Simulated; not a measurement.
# 1T-MnBr₂ bilayer from above and from the side

1T-MnBr₂ bilayer; a = 3.820 Å in the plane. Cell and atoms were relaxed with PBE with D3(BJ) dispersion.

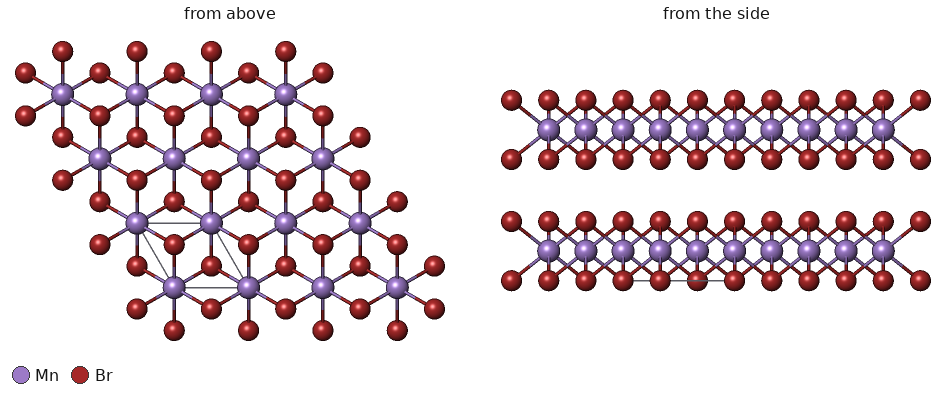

Two layers lie on one another. The gap between them, from the highest nuclei of one to the lowest of the next, measures 3.18 Å, and no bonds cross it. The closest atoms on its two sides are 3.87 Å apart. Around each Mn lie six Br, at the corners of an octahedron, 2.68 Å away. Seen from above, the upper and lower neighbours of Mn show at different places, turned by about 60°, which tells the octahedron from a prism.

Run time: 4.4 min on 4 threads of Arm Neoverse V1, shared host (cell relaxation, PBE-D3(BJ), spin-polarised, MnBr2, 6 atoms, k-mesh 12×12×1, cutoff 420 eV).
